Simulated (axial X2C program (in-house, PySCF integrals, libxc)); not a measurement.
Run report: ReC, relativistic diatomic calculation

- system: ReC, single determinant with Ω = 1/2 (not the lowest found).
- method: PBE0, two-component X2C with atomic mean-field Coulomb and Gaunt terms, Re dyall-cv3z, C dyall-v3z (cores contracted) (axial X2C program (in-house, PySCF integrals, libxc))

### Input
```
{"zs": [75, 6], "q": 0, "bas": ["dyall-cv3z", "dyall-v3z"], "levels": ["PBE0", "HF", "r2SCAN"], "cc": true, "r0": 1.86, "thr": -2.0, "nmax": 90, "npts": 10, "nst": 2, "ntry": 6}
```

The line is the task of a batch: nuclear charges, charge, bases, the levels to run, a first guess of the distance and further settings. This report covers PBE0 with spin-orbit coupling. The log is that of the reference distance 1.688 Å, started from orbitals converged before.

Hardware: 1 thread of Arm Neoverse V1, 24 GiB of memory available, shared host.

Launched within a batch (the task file carries these settings):
```bash
python <driver script> task.json out
```

### The program's output
```
two-component X2C + atomic mean field  PBE0
basis functions 227  fitting functions 1148  grid points 5075
iter        total energy     max residual
   1     -16730.839517591     1.80e-05
   2     -16730.839517592     7.16e-06
converged
one-electron -23216.10702553  Coulomb 6700.63747152  exact exchange -84.06191734  xc functional -257.68793188  nuclear repulsion 141.07212376  atomic mean-field constant -14.69223813
```

### The points of the curve

```
R (Å)    E (hartree)  dipole (D; origin at the first atom, positive when the second is positive)  highest filled (eV)  lowest empty (eV)
1.587  −16730.834746                                                                       −3.23                −6.22              −3.73
1.637  −16730.839971                                                                       −3.42                −6.31              −3.80
1.688  −16730.839518                                                                       −3.58                −6.39              −3.86
1.747  −16730.833684                                                                       −3.71                −6.40              −3.90
1.806  −16730.823811                                                                       −3.77                −6.38              −3.91
```

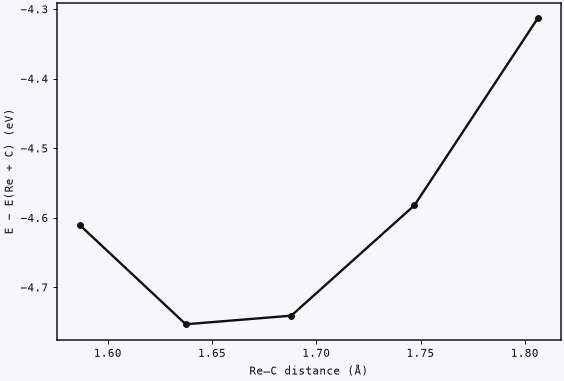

*Energy at 5 bond lengths, for one set of occupations held fixed; the line joins the points.*

A polynomial of degree 3 through 5 points gives rₑ = 1.657 Å, ωₑ = 1136 cm⁻¹ and Bₑ = 0.5442 cm⁻¹. The minimum lies 4.76 eV below Re + C, each computed as one determinant at the same level.

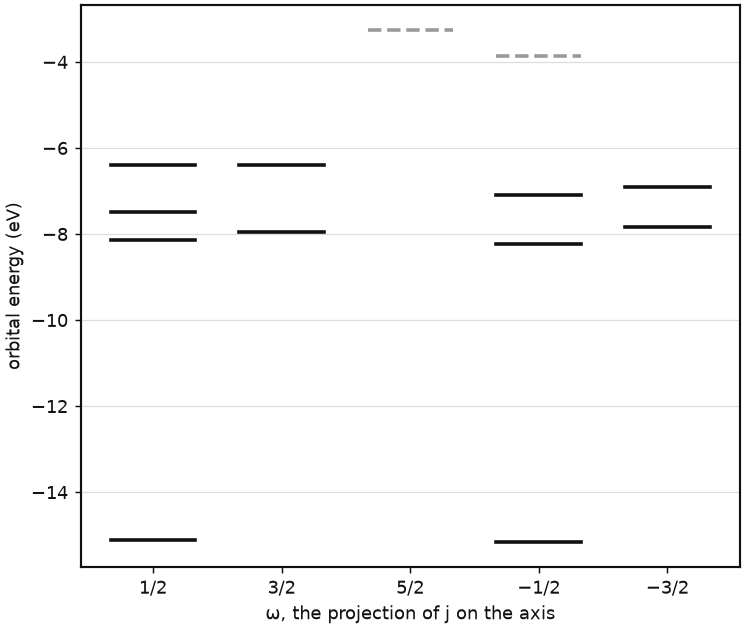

*Orbital energies near the frontier at 1.69 Å, filled (solid) and empty (dashed).*

The highest filled spinor (1/2; 52 % Re s, 24 % C p) lies at −6.39 eV, the lowest empty one (−1/2; 58 % Re s, 17 % C p) at −3.86 eV.

### Key numbers

- outcome: converged
- bond length rₑ: 1.657 Å
- ωₑ: 1136 cm⁻¹
- energy at the minimum: −16730.84038 hartree
- depth below the fragments: 4.76 eV
- wall time: 24 s
- peak memory: 0.75 GiB

### Remarks

To bear in mind: 5 of the 10 points asked for were kept.
